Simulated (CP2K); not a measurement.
**AM1 run of SiCF5 (SMILES F[Si](F)C(F)(F)F)**

What is the vertical ionisation energy of SiCF5 at AM1? 

The results are computed with CP2K 2026.2.

5 further runs of the same task are left out: 1 that didn't finish, 4 set aside as unsound or not needed.

## (1) The system as given

The species is SiCF5 (7 atoms), meant as a doublet with charge 0. As SMILES, `F[Si](F)C(F)(F)F`. The coordinates come from a GFN2-xTB relaxation.

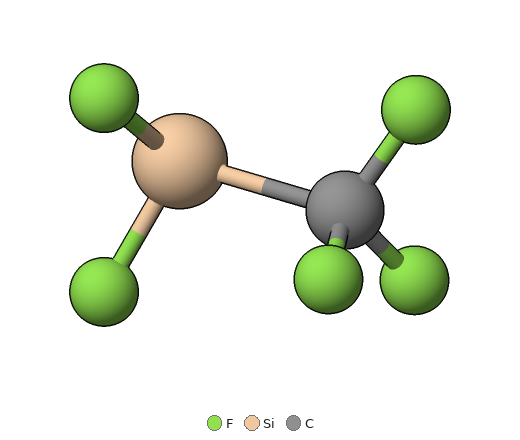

The structure, seen from a chosen angle (fluorine green, silicon light orange, carbon grey).

## (2) The energy at AM1

Input file run.inp:

```
&GLOBAL
 PROJECT_NAME run
 RUN_TYPE ENERGY
 PRINT_LEVEL MEDIUM
&END GLOBAL

&FORCE_EVAL
 METHOD QS
 &DFT
  MULTIPLICITY 2
  SPIN_POLARIZED T
  &QS
   METHOD AM1
   EPS_DEFAULT 1.0E-10
   &SE
    &COULOMB
     CUTOFF [angstrom] 50
     RC_RANGE [angstrom] 0
    &END COULOMB
    &EXCHANGE
     CUTOFF [angstrom] 50
     RC_RANGE [angstrom] 0
    &END EXCHANGE
   &END SE
  &END QS
  &POISSON
   PERIODIC NONE
   POISSON_SOLVER ANALYTIC
  &END POISSON
  # SCF settings
  &SCF
   SCF_GUESS ATOMIC
   EPS_SCF 1.0E-06
   MAX_SCF 80
   ADDED_MOS 2
   &DIAGONALIZATION
    ALGORITHM STANDARD
   &END DIAGONALIZATION
   &MIXING
    METHOD DIRECT_P_MIXING
    ALPHA 0.4
   &END MIXING
  &END SCF
  &PRINT
   &MOMENTS
    PERIODIC F
    REFERENCE COM
    MAX_MOMENT 1
   &END MOMENTS
   &MO ON
    ENERGIES T
    OCCUPATION_NUMBERS T
    NDIGITS 6
    &EACH
     QS_SCF 0
    &END EACH
    ADD_LAST NUMERIC
   &END MO
   &HIRSHFELD OFF
   &END HIRSHFELD
  &END PRINT
 &END DFT
 # atoms, cell and kinds
 &SUBSYS
  # vacuum box
  &CELL
   ABC 18.7 19.6 18.7
   PERIODIC NONE
  &END CELL
  &COORD
   F     10.722325     9.290300    10.682530
   Si     9.399415     8.955450     9.851830
   F      9.992505     7.994160     8.721800
   C      8.963075    10.626430     8.909200
   F     10.030935    11.075090     8.236180
   F      8.587555    11.605840     9.739840
   F      7.977675    10.472540     8.017470
  &END COORD
 &END SUBSYS
&END FORCE_EVAL
```

Started as:

```sh
$ OMP_NUM_THREADS=1 cp2k.psmp -i run.inp > run.out 2>&1
```

The program printed (excerpt; [...] marks lines left out):

```text
CP2K| version string:                                       CP2K version 2026.2
[...]
 GLOBAL| Method name                                                        CP2K
[...]
 GLOBAL| Run type                                                         ENERGY
[...]
                             - Atoms:                                          7
[...]
                             - Spherical basis functions:                     28
[...]
 Number of electrons:                                                         22
[...]
     1 P_Mix/Diag. 0.40E+00    0.0     0.37952281       -90.8088600854 -9.08E+01
[...]
    19 DIIS/Diag.  0.10E-06    0.0     0.00000031       -97.0907683917 -5.70E-12
  *** SCF run converged in    19 steps ***
  Core-core repulsion energy [eV]:                           4328.95644324888781
  Core Hamiltonian energy [eV]:                             -4470.24813844156324
  Two-electron integral energy [eV]:                        -5001.36494488232256
  Electronic energy [eV]:                                   -6970.93061088272407
  Total energy [eV]:                                        -2641.97416763383671
  Atomic reference energy [eV]:                              2627.47691639335426
  Heat of formation [kcal/mol]:                              -334.31458214989289
[...]
 SE_DIPOLE| Moment [Debye]          1.58169937       2.74892008      -2.40765292
 SE_DIPOLE| Derivative [a.u.]       0.00000000       0.00000000       0.00000000
 ENERGY| Total FORCE_EVAL ( QS ) energy [hartree]            -97.090768391673734
[...]
```

Run time: 0.99 s. Hardware: 1 thread of Intel Xeon 6975P-C (Granite Rapids), shared host; peak memory 0.18 GiB.

## (3) The singlet cation, same level

Input file mol.inp:

```
&GLOBAL
 PROJECT mol
 RUN_TYPE ENERGY
 PRINT_LEVEL MEDIUM
&END

&FORCE_EVAL
 METHOD Quickstep
 &DFT
  CHARGE 1
  &QS
   METHOD AM1
   EPS_DEFAULT 1.0E-10
   &SE
    &COULOMB
     CUTOFF [angstrom] 50
     RC_RANGE [angstrom] 0
    &END
    &EXCHANGE
     CUTOFF [angstrom] 50
     RC_RANGE [angstrom] 0
    &END
   &END
  &END
  &POISSON
   PERIODIC NONE
   POISSON_SOLVER ANALYTIC
  &END
  &SCF
   SCF_GUESS ATOMIC
   EPS_SCF 1.0E-06
   MAX_SCF 150
   ADDED_MOS 2
   &DIAGONALIZATION
    ALGORITHM STANDARD
   &END
   &MIXING
    METHOD DIRECT_P_MIXING
    ALPHA 0.4
   &END
  &END
  &PRINT
   &MOMENTS
    PERIODIC F
    REFERENCE COM
    MAX_MOMENT 1
   &END
   &MO ON
    ENERGIES T
    OCCUPATION_NUMBERS T
    NDIGITS 6
    &EACH
     QS_SCF 0
    &END
    ADD_LAST NUMERIC
   &END
   &HIRSHFELD OFF
   &END
  &END
 &END
 &SUBSYS
  &CELL
   ABC 18.7 19.6 18.7
   PERIODIC NONE
  &END
  &COORD
   F     10.722325     9.290300    10.682530
   Si     9.399415     8.955450     9.851830
   F      9.992505     7.994160     8.721800
   C      8.963075    10.626430     8.909200
   F     10.030935    11.075090     8.236180
   F      8.587555    11.605840     9.739840
   F      7.977675    10.472540     8.017470
  &END
 &END
&END
```

Started as:

```sh
$ OMP_NUM_THREADS=1 cp2k.psmp -i mol.inp -o mol.out
```

The program printed (excerpt; [...] marks lines left out):

```text
CP2K| version string:                                       CP2K version 2026.2
[...]
 GLOBAL| Method name                                                        CP2K
[...]
 GLOBAL| Run type                                                         ENERGY
[...]
                             - Atoms:                                          7
[...]
                             - Spherical basis functions:                     28
[...]
 Number of electrons:                                                         42
[...]
     1 P_Mix/Diag. 0.40E+00    0.0     0.74867449       -90.0353891293 -9.00E+01
[...]
    17 DIIS/Diag.  0.19E-06    0.0     0.00000034       -96.7312771325 -5.27E-12
  *** SCF run converged in    17 steps ***
  Core-core repulsion energy [eV]:                           4328.95644324888781
  Core Hamiltonian energy [eV]:                             -4410.40284462924228
  Two-electron integral energy [eV]:                        -5101.49102321402188
  Electronic energy [eV]:                                   -6961.14835623625368
  Total energy [eV]:                                        -2632.19191298736587
  Atomic reference energy [eV]:                              2627.47691639335426
  Heat of formation [kcal/mol]:                              -108.73041309813800
[...]
 SE_DIPOLE| Moment [Debye]          2.35452807       5.94070648      -4.80684725
 SE_DIPOLE| Derivative [a.u.]       0.00000000       0.00000000       0.00000000
 ENERGY| Total FORCE_EVAL ( QS ) energy [hartree]            -96.731277132499343
[...]
```

Wall time 0.91 s (1 thread of Intel Xeon 6975P-C (Granite Rapids), shared host); peak memory 0.19 GiB.

## (4) Summary of results

Level: AM1.

| quantity | value |
| --- | --- |
| doublet SiCF5: total energy | -97.09077 Eh |
| doublet SiCF5: dipole moment | 3.98 D |
| doublet SiCF5: HOMO energy (highest over α and β) | -9.99 eV |
| doublet SiCF5: LUMO energy (lowest over α and β) | -1.66 eV |
| doublet SiCF5: heat of formation | -334.3 kcal/mol |
| singlet cation: total energy | -96.73128 Eh |
| singlet cation: HOMO energy | -17.19 eV |
| singlet cation: LUMO energy | -9.46 eV |
| singlet cation: HOMO–LUMO gap | 7.73 eV |
| singlet cation: heat of formation | -108.7 kcal/mol |
| vertical ionisation energy (to the singlet cation) | 9.782 eV |

In words: Removing an electron at fixed nuclei costs 9.78 eV (944 kJ/mol). Only the singlet of the ionised species was computed; a triplet could lie lower.
